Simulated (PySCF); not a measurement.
**C4H11B (BH2(tBu)): density, localisation and related maps**

The calculation's input:

```
{"job": {"kind": "uv", "xc": "CAM-B3LYP", "basis": "def2-SVPD", "ip": false, "nstates": 10}, "charge": 0, "multiplicity": 1}
B      0.788669     1.429392     0.088625
H      1.870135     1.497701     0.630215
H      0.219711     2.457101    -0.210119
C      0.075465     0.049854    -0.087569
C     -0.651720     0.030646     1.281890
C      1.025470    -1.143451    -0.177659
C     -0.957799     0.010118    -1.212512
H     -1.226517    -0.907996     1.370572
H      0.049191     0.063081     2.132161
H     -1.365246     0.863354     1.390240
H      1.757922    -1.140734     0.644436
H      1.589830    -1.134191    -1.123734
H      0.472435    -2.098099    -0.134278
H     -0.474557     0.062865    -2.200988
H     -1.664185     0.851876    -1.143592
H     -1.543174    -0.925477    -1.181258
```

Run with:

```sh
OMP_NUM_THREADS=1 python probes_run.py task.json out
```

Geometry: PBE0-D3(BJ)/def2-SVP.

Method: CAM-B3LYP/def2-SVPD, SCF density, gas phase in PySCF.

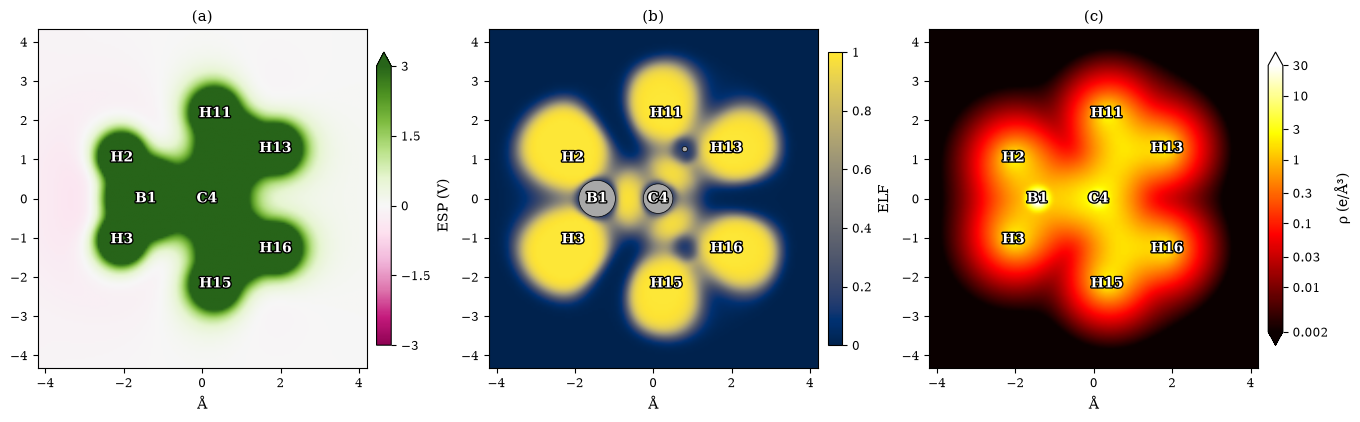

Figure 1. (a) molecular electrostatic potential; (b) ELF; (c) total electron density on the plane of atoms H2, B1 and H3. Grey discs cover the atomic cores in the ELF map.

Q: Read the bonding off the picture.

A: The plane passes through B, H and C nuclei.
C–B (1.56 Å): ρ at the midpoint is about 1.5 e/Å³; the ELF peaks at about 1 between the atoms: localised, covalent bonding.
B–H (1.21 Å): the density is about 1.2 e/Å³ at the midpoint; the ELF climbs to about 1 towards the hydrogen, as it does in any bond to H: an ordinary covalent bond to hydrogen.
In this plane, outside the dense part of the molecule, the potential is most negative (−0.5 V) near H2 and H3.

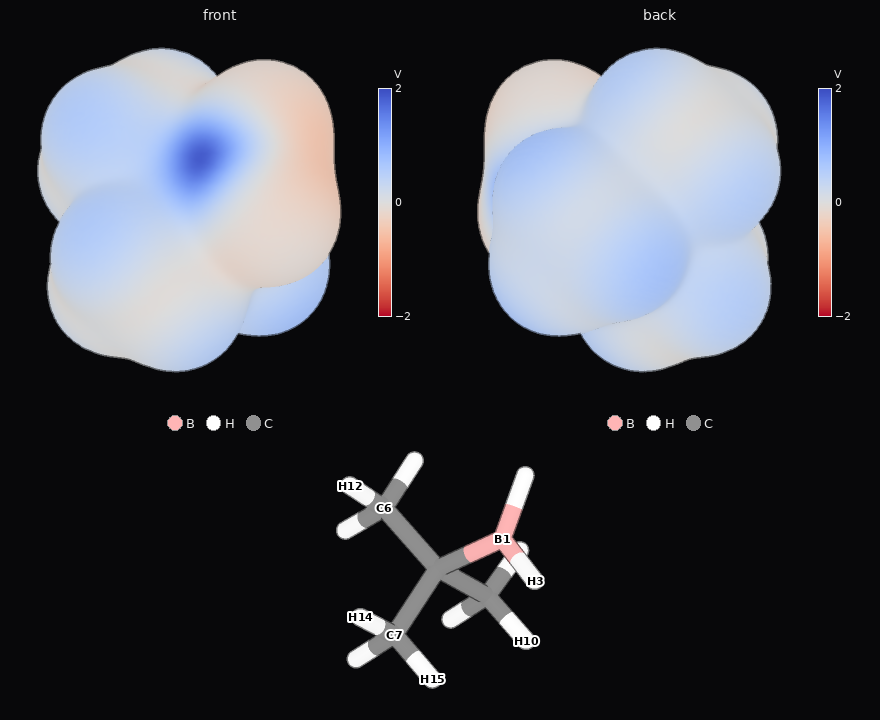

Figure 2. The electrostatic potential painted on the density surface at 0.002 e/bohr³, seen from the front and from behind; the colour scale runs from red (negative) to blue (positive). The bare structure is drawn below in the same view.

Q: Describe the electrostatic potential map.

A: The most negative region (about −0.4 V, or −9 kcal/mol for a unit charge) lies over H3, the most positive (about +1.6 V, or +37 kcal/mol for a unit charge) over B1.

Run time: the TDDFT CAM-B3LYP/def2-SVPD run behind this (16 atoms in its input) needed 38 s (wall time) on one thread of Arm Neoverse V1, with a peak memory of 0.9 GiB. The host was shared with other jobs, which can slow a run.
